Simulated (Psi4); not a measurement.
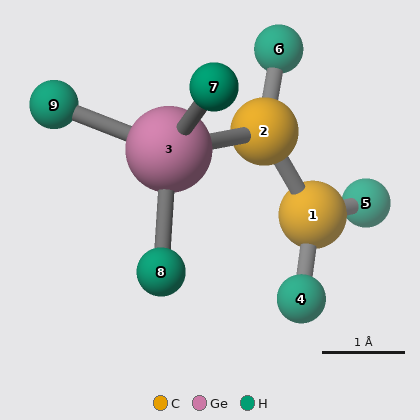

The input geometry (ball-and-stick view, seen at a tilt; atoms are numbered from 1 in the order of the input). Sticks mark near contacts. Bond lengths as drawn: C–C 1.33 Å, C–Ge 1.94 Å, C–H 1.09 Å and Ge–H 1.54 Å.

## Single-point calculation, with input and output: C2H6Ge

The run: single-point calculation of C2H6Ge. Method and program: TPSSh/def2-SVP, RKS (Psi4 1.11).

The geometry comes from this level: PBE0-D4/def2-TZVP.

The program's output:
```
Psi4 1.11 release

   => Loading Basis Set <=

    Name: DEF2-SVP
    Role: ORBITAL
    Keyword: BASIS

         ---------------------------------------------------------
                                   SCF
                              RKS Reference
                        1 Threads,   1525 MiB Core
         ---------------------------------------------------------

  ==> Geometry <==

    Molecular point group: c1
    Full point group: C1

    Geometry (in Angstrom), charge = 0, multiplicity = 1:

       Center              X                  Y                   Z               Mass
    ------------   -----------------  -----------------  -----------------  -----------------
         C           -1.078546488152     1.299684238415    -1.529162927478    12.000000000000
         C           -0.243246488152     1.229284238415    -0.499962927478    12.000000000000
         GE           0.236253511848    -0.439615761585     0.360637072522    73.921177761000
         H           -1.546346488152     0.415184238415    -1.952462927478     1.007825032230
         H           -1.334146488152     2.246384238415    -1.997662927478     1.007825032230
         H            0.195953511848     2.148184238415    -0.117462927478     1.007825032230
         H            1.754653511848    -0.676515761585     0.274537072522     1.007825032230
         H           -0.504046488152    -1.586615761585    -0.346962927478     1.007825032230
         H           -0.156246488152    -0.414015761585     1.848737072522     1.007825032230

  Running in c1 symmetry.

  Rotational constants: A =      1.09656  B =      0.12758  C =      0.11934 [cm^-1]
  Rotational constants: A =  32874.10533  B =   3824.68346  C =   3577.59355 [MHz]
  Nuclear repulsion =  173.167985513141787

  Charge       = 0
  Multiplicity = 1
  Electrons    = 50
  Nalpha       = 25
  Nbeta        = 25

  ==> Algorithm <==

  SCF Algorithm Type is DF.
  DIIS enabled.
  MOM disabled.
  Fractional occupation disabled.
  Guess Type is SAD.
  Energy threshold   = 1.00e-06
  Density threshold  = 1.00e-06
  Integral threshold = 1.00e-12

  ==> Primary Basis <==

  Basis Set: DEF2-SVP
    Blend: DEF2-SVP
    Number of shells: 42
    Number of basis functions: 90
    Number of Cartesian functions: 95
    Spherical Harmonics?: true
    Max angular momentum: 2

  ==> DFT Potential <==

   => LibXC <=

    Version 7.1.2

   => Composite Functional: TPSSH <=

    TPSSh Hyb-GGA Exchange-Correlation Functional

    Deriv               =              1
    GGA                 =           TRUE
    Meta                =           TRUE

    Exchange Hybrid     =           TRUE
    MP2 Hybrid          =          FALSE

   => Exchange Functionals <=

    0.9000   Tao, Perdew, Staroverov & Scuseria

   => Exact (HF) Exchange <=

    0.1000               HF

   => Correlation Functionals <=

    1.0000   Tao, Perdew, Staroverov & Scuseria

   => LibXC Density Thresholds  <==

    XC_HYB_MGGA_XC_TPSSH:  1.00E-15

   => Molecular Quadrature <=

    Radial Scheme          =       TREUTLER
    Pruning Scheme         =           NONE
    Nuclear Scheme         =       TREUTLER

    Blocking Scheme        =         OCTREE
    BS radius alpha        =              1
    Pruning alpha          =              1
    Radial Points          =             75
    Spherical Points       =            302
    Total Points           =         194614
    Total Blocks           =           1481
    Max Points             =            256
    Max Functions          =             89
    Weights Tolerance      =       1.00E-15

   => Loading Basis Set <=

    Name: (DEF2-SVP AUX)
    Role: JKFIT
    Keyword: DF_BASIS_SCF

  ==> Integral Setup <==

  DFHelper Memory: AOs need 0.035 GiB; user supplied 0.139 GiB.
  SCF_SUBTYPE=INCORE selected. In-core MEM_DF algorithm will be used.
  Using in-core AOs.

  ==> MemDFJK: Density-Fitted J/K Matrices <==

    J tasked:                   Yes
    K tasked:                   Yes
    wK tasked:                   No
    Memory [MiB]:               142
    Algorithm:                 Core
    Schwarz Cutoff:           1E-12
    Mask sparsity (%):       1.7284
    Fitting Condition:        1E-10

   => Auxiliary Basis Set <=

  Basis Set: (DEF2-SVP AUX)
    Blend: DEF2-UNIVERSAL-JKFIT
    Number of shells: 146
    Number of basis functions: 524
    Number of Cartesian functions: 669
    Spherical Harmonics?: true
    Max angular momentum: 5

  Cached 100.0% of DFT collocation blocks in 0.979 [GiB].

  Minimum eigenvalue in the overlap matrix is 3.0677095555E-03.
  Reciprocal condition number of the overlap matrix is 5.8618696589E-04.
    Using symmetric orthogonalization.

  ==> Pre-Iterations <==

  SCF Guess: Superposition of Atomic Densities via on-the-fly atomic UHF (no occupation information).

   -------------------------
    Irrep   Nso     Nmo
   -------------------------
     A         90      90
   -------------------------
    Total      90      90
   -------------------------

  ==> Iterations <==

                           Total Energy        Delta E     RMS |[F,P]|

   @DF-RKS iter SAD: -2153.01222760781002   -2.15301e+03   0.00000e+00
   @DF-RKS iter   1: -2154.86385719590453   -1.85163e+00   2.75466e-02 EDIIS/DIIS
   @DF-RKS iter   2: -2149.95667392059522    4.90718e+00   6.95045e-02 EDIIS/DIIS
   @DF-RKS iter   3: -2156.29163048490182   -6.33496e+00   8.68747e-03 EDIIS/DIIS
   @DF-RKS iter   4: -2156.42251734981437   -1.30887e-01   2.36564e-03 EDIIS/DIIS
   @DF-RKS iter   5: -2156.44821528875445   -2.56979e-02   5.57166e-04 EDIIS/DIIS
   @DF-RKS iter   6: -2156.44868887528946   -4.73587e-04   3.72939e-04 EDIIS/DIIS
   @DF-RKS iter   7: -2156.44929523355768   -6.06358e-04   1.34792e-05 DIIS
   @DF-RKS iter   8: -2156.44929635585595   -1.12230e-06   2.34650e-06 DIIS
   @DF-RKS iter   9: -2156.44929639083648   -3.49805e-08   3.79260e-07 DIIS
  Energy and wave function converged.

  ==> Post-Iterations <==

   Electrons on quadrature grid:
      Ntotal   =   49.9999774867 ; deviation = -2.251e-05

    Orbital Energies [Eh]
    ---------------------

    Doubly Occupied:

       1A   -398.418108     2A    -49.558443     3A    -44.063321
       4A    -44.063203     5A    -44.063127     6A    -10.135621
       7A    -10.128242     8A     -6.142425     9A     -4.310625
      10A     -4.310233    11A     -4.310099    12A     -1.145162
      13A     -1.145030    14A     -1.144669    15A     -1.142679
      16A     -1.142473    17A     -0.739061    18A     -0.570740
      19A     -0.513240    20A     -0.440310    21A     -0.390308
      22A     -0.333723    23A     -0.324918    24A     -0.298539
      25A     -0.265985

    Virtual:

      26A     -0.021110    27A      0.041227    28A      0.057178
      29A      0.074909    30A      0.078543    31A      0.090916
      32A      0.110573    33A      0.175082    34A      0.223250
      35A      0.289010    36A      0.295727    37A      0.327224
      38A      0.348551    39A      0.364233    40A      0.393440
      41A      0.424840    42A      0.460444    43A      0.476747
      44A      0.510987    45A      0.536694    46A      0.556298
      47A      0.609015    48A      0.622457    49A      0.668191
      50A      0.679707    51A      0.708699    52A      0.766417
      53A      0.823694    54A      0.860579    55A      0.892514
      56A      0.917545    57A      1.137901    58A      1.203366
      59A      1.259210    60A      1.392523    61A      1.419488
      62A      1.571778    63A      1.601680    64A      1.618299
      65A      1.659699    66A      1.681332    67A      1.702421
      68A      1.764884    69A      1.786010    70A      1.831721
      71A      1.853396    72A      1.865894    73A      1.901355
      74A      1.915295    75A      1.971042    76A      2.043027
      77A      2.081454    78A      2.299719    79A      2.322742
      80A      2.340116    81A      2.433163    82A      2.499438
      83A      2.530669    84A      2.631579    85A      2.702700
      86A      2.719289    87A      2.778678    88A      2.796656
      89A      3.001176    90A      3.253163

    Final Occupation by Irrep:
              A
    DOCC [    25 ]
    NA   [    25 ]
    NB   [    25 ]

  @DF-RKS Final Energy: -2156.44929639083648

   => Energetics <=

    Nuclear Repulsion Energy =            173.1679855131417867
    One-Electron Energy =               -3344.6460560286873260
    Two-Electron Energy =                1098.1058614469789063
    DFT Exchange-Correlation Energy =     -83.0770873222700885
    Empirical Dispersion Energy =           0.0000000000000000
    VV10 Nonlocal Energy =                  0.0000000000000000
    Total Energy =                      -2156.4492963908364800

Computation Completed

Properties will be evaluated at   0.000000,   0.000000,   0.000000 [a0]

Properties computed using the SCF density matrix

 Multipole Moments:

 ------------------------------------------------------------------------------------
     Multipole            Electronic (a.u.)      Nuclear  (a.u.)        Total (a.u.)
 ------------------------------------------------------------------------------------

 L = 1.  Multiply by 2.5417464519 to convert [e a0] to [Debye]
 Dipole X            :          3.6236502           -3.7054211           -0.0817709
 Dipole Y            :         -5.9179800            6.1202785            0.2022985
 Dipole Z            :          5.3955141           -5.5286704           -0.1331563
 Magnitude           :                                                    0.2556204

 ------------------------------------------------------------------------------------

	total time  =         10 seconds =       0.17 minutes

  Variable Map:
  ----------------------------------------------------------------------------
  "CURRENT ENERGY"              =>   -2156.449296390836
  "CURRENT REFERENCE ENERGY"    =>   -2156.449296390836
  "DD SOLVATION ENERGY"         =>       0.000000000000
  "DFT FUNCTIONAL TOTAL ENERGY" =>   -2156.449296390836
  "DFT TOTAL ENERGY"            =>   -2156.449296390836
  "DFT VV10 ENERGY"             =>       0.000000000000
  "DFT XC ENERGY"               =>     -83.077087322270
  "GRID ELECTRONS ALPHA"        =>      24.999988743374
  "GRID ELECTRONS BETA"         =>      24.999988743374
  "GRID ELECTRONS TOTAL"        =>      49.999977486748
  "NUCLEAR REPULSION ENERGY"    =>     173.167985513142
  "ONE-ELECTRON ENERGY"         =>   -3344.646056028687
  "PCM POLARIZATION ENERGY"     =>       0.000000000000
  "PE ENERGY"                   =>       0.000000000000
  "SCF ITERATION ENERGY"        =>   -2156.449296390836
  "SCF ITERATIONS"              =>       9.000000000000
  "SCF TOTAL ENERGY"            =>   -2156.449296390836
  "TWO-ELECTRON ENERGY"         =>    1098.105861446979
  "XC GRID RADIAL POINTS"       =>      75.000000000000
  "XC GRID SPHERICAL POINTS"    =>     302.000000000000
  "XC GRID TOTAL POINTS"        =>  194614.000000000000

  Array Variable Map:
  ----------------------------------------------------------------------------
  "CURRENT DIPOLE"              =>      -0.081770901857 ... -0.133156304842 1 by 3
  "SCF DIPOLE"                  =>      -0.081770901857 ... -0.133156304842 1 by 3
  "SCF TOTAL ENERGIES"          =>   -2153.012227607810 ... -2156.449296390836 1 by 10

    Psi4 run time: 0:00:10.03
```

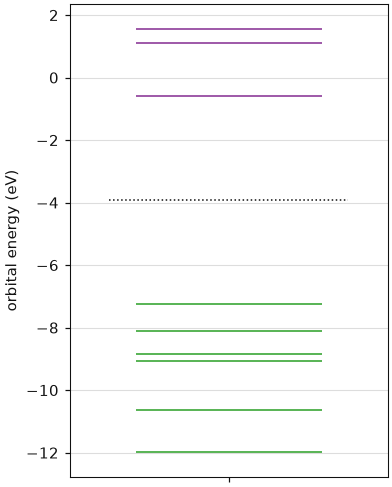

Orbital energies near the frontier; the dotted line parts filled from empty levels, and levels within 0.02 eV of each other stand side by side. Highest filled −7.24 eV, lowest empty −0.57 eV, 6.67 eV apart.

This output came from the following input.

Input (job.dat):
```
memory 1600 MB

molecule {
  0 1
  C     -0.771400     0.825400    -1.091100
  C      0.063900     0.755000    -0.061900
  Ge     0.543400    -0.913900     0.798700
  H     -1.239200    -0.059100    -1.514400
  H     -1.027000     1.772100    -1.559600
  H      0.503100     1.673900     0.320600
  H      2.061800    -1.150800     0.712600
  H     -0.196900    -2.060900     0.091100
  H      0.150900    -0.888300     2.286800
  symmetry c1
}

set basis def2-SVP
set scf_type df
set scf_initial_accelerator ediis

energy_value, wavefunction = energy('tpssh', return_wfn=True)
print_variables()
```

Launched with:
```bash
psi4 -n 1 job.dat job.out
```

Summary:

- outcome: converged
- total energy: −2156.449296 hartree
- basis functions: 90
- HOMO: −7.24 eV
- LUMO: −0.57 eV
- dipole moment: 0.65 D
- hardware: 1 thread of Intel Xeon (Granite Rapids), 64 GiB of memory available, shared host
- wall time: 11 s
- peak memory: 1.3 GiB
